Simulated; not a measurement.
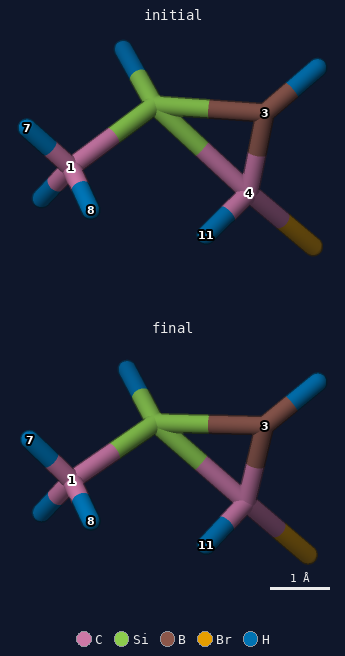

The structure of C2H6BBrSi before (top) and after (bottom) a relaxation, at one scale.

The picture is a stick view, seen at a tilt.

The start comes from PBE-D4/def2-SVP.

These are results of an electronic-structure code, RKS PBE0-D4/def2-TZVP, not measurements.

Input file:
```yaml
crystal:
  periodic: [false, false, false]
  atoms:
    - {symbol: C, position_ang: [-1.446747, 0.293872, 0.984752]}
    - {symbol: Si, position_ang: [0.387560, 0.531816, 0.619877]}
    - {symbol: B, position_ang: [1.686291, -0.672002, -0.116260]}
    - {symbol: C, position_ang: [0.658922, -0.726777, -1.181789]}
    - {symbol: Br, position_ang: [1.039170, -0.669756, -3.073553]}
    - {symbol: H, position_ang: [-2.075826, 0.945194, 0.344342]}
    - {symbol: H, position_ang: [-1.634265, 0.585440, 2.039776]}
    - {symbol: H, position_ang: [-1.762362, -0.760136, 0.859056]}
    - {symbol: H, position_ang: [0.732709, 1.994022, 0.784202]}
    - {symbol: H, position_ang: [2.890810, -0.604554, -0.176444]}
    - {symbol: H, position_ang: [-0.410762, -0.974220, -1.063459]}
basis:
  gaussian: {orbitals: def2-TZVP}
hamiltonian: {xc: pbe0, dispersion: d4}
relax: {f_tol: 0.005, max_steps: 150}
```

Command:
```bash
dft run in.yaml --threads 4 --pin off --events-out ev --progress --plain --max-ram 10444MiB
```

**What changed between the two?**

The energy falls by 6.16 kJ/mol in 8 accepted moves (10 points after the start). The largest force component goes from 0.57 to 0.0028 eV/Å. The line search rejected the trial steps at points 6, 8 of the run, counted from 0. The largest move after the best rigid fit is that of H9, 0.16 Å. By element the largest moves are H 0.16 Å, Br 0.14 Å, Si 0.10 Å, C 0.08 Å, B 0.05 Å. Among the contacts that change: Si2–C4 2.214 → 2.073 Å, Si2–H9 1.511 → 1.489 Å, B3–H10 1.208 → 1.186 Å, C1–Si2 1.885 → 1.864 Å. Among the angles between lasting bonds that change: Si2–B3–C4 80.2° → 74.4°, Si2–C4–B3 58.6° → 62.4°, C1–Si2–C4 101.8° → 105.4°.

Timing: the PBE0-D4/def2-TZVP relaxation behind this (11 atoms in its input) took 23 s of wall time on 4 threads of AMD EPYC 9R45. The host was shared with other jobs. The program was a development build.
